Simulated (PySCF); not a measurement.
**C$_{5}$H$_{9}$OSi (SMILES OC[C@H]1C=C[CH][SiH2]1) (doublet): density, localisation and related maps**

Input

```
{"job": {"kind": "epr", "basis": "pcH-1"}, "charge": 0, "multiplicity": 2}
O     -2.520068    -1.125507     0.374533
C     -1.736371    -0.017417     0.004918
C     -0.333981    -0.011027     0.632142
C      0.507570    -1.114836     0.088643
C      1.648732    -0.763084    -0.585284
C      1.945537     0.591621    -0.664753
Si     0.652899     1.588489     0.228371
H     -2.074112    -1.928260     0.083506
H     -2.295310     0.855343     0.350020
H     -1.643071     0.041421    -1.089281
H     -0.476344    -0.166064     1.706756
H      0.219333    -2.147399     0.226485
H      2.289242    -1.514528    -1.027333
H      2.825011     0.936535    -1.181208
H     -0.113684     2.516283    -0.610120
H      1.097021     2.267374     1.451196
```

Run with:

```sh
OMP_NUM_THREADS=1 python probes_run.py task.json out
```

Geometry: GFN2-xTB.

All numbers below come from UKS B3LYP, pcH-1 on C H O Si, non-relativistic, mean-field spin-orbit, GIAO (PySCF).

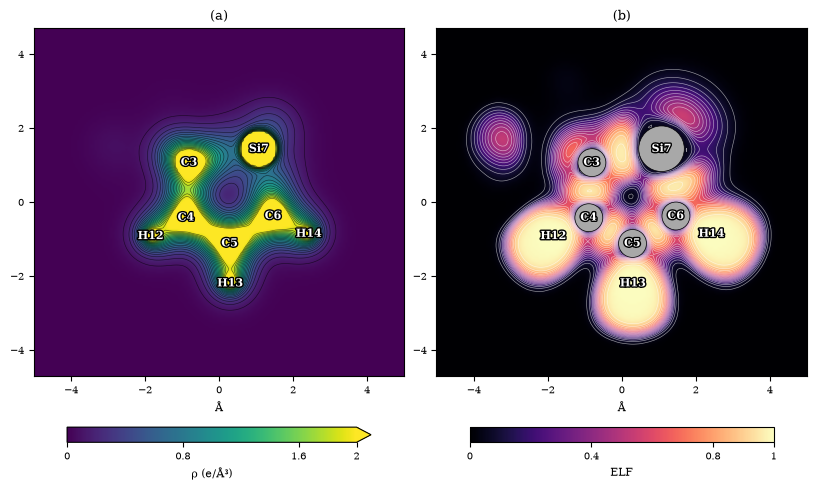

Figure 1. (a) electron density; (b) ELF on the plane of atoms C3, C4 and H12. Grey discs cover the atomic cores in the ELF map.

> Read the bonding off the picture.

Atoms in the plane: C, Si and H.
C–C (1.37 Å): ρ is about 2.2 e/Å³ halfway; the ELF peaks at about 0.95 between the atoms: a covalent bond.
C–Si (1.86 Å): the density is about 0.96 e/Å³ at the midpoint; the ELF peaks at about 0.95 between the atoms, as expected for a covalent bond.
C–C (1.49 Å): ρ at the midpoint is about 1.7 e/Å³; the ELF peaks at about 0.95 between the atoms: a covalent bond.
C–Si (1.92 Å): ρ is about 0.9 e/Å³ halfway; the ELF peaks at about 0.95 between the atoms: a covalent bond.

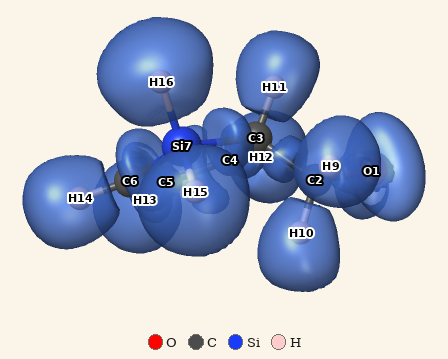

Figure 2. Isosurface of the ELF at 0.75 (blue), seen from one side. Only the valence region is drawn (cores and ρ < 0.01 e/Å³ removed).

> What do the ELF domains correspond to?

The surface consists of four regions between bonded C–C atoms (shared pairs), two regions between bonded C–Si atoms (shared pairs), eight regions around hydrogen nuclei and one joined region spread over several atoms (H, O), in which their bonds and any lone pairs are merged. Along the contacts the grid gives the following. C–O (1.41 Å): the ELF peaks at about 0.90 between the atoms; a shared but strongly polarised pair.

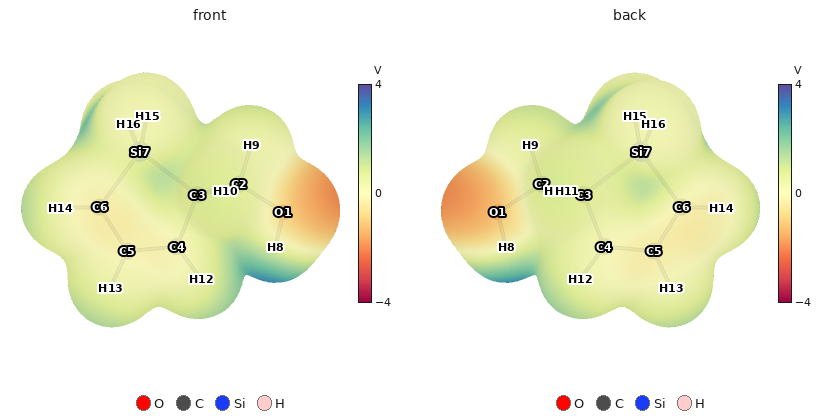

Figure 3. The electrostatic potential painted on the density surface at 0.004 e/bohr³, seen from the front and from behind; the colour scale runs from red (negative) to blue (positive).

> Describe the electrostatic potential map.

The most negative region (about −1.9 V) lies over O1, the most positive (about +2.9 V) over H8. O1 is a likely acceptor of a hydrogen bond.

Run time: the PySCF run behind this (16 atoms in its input) needed 79 s (wall time) on one thread of Arm Neoverse V1, with a peak memory of 1 GiB. The host was shared with other jobs, which can slow a run.
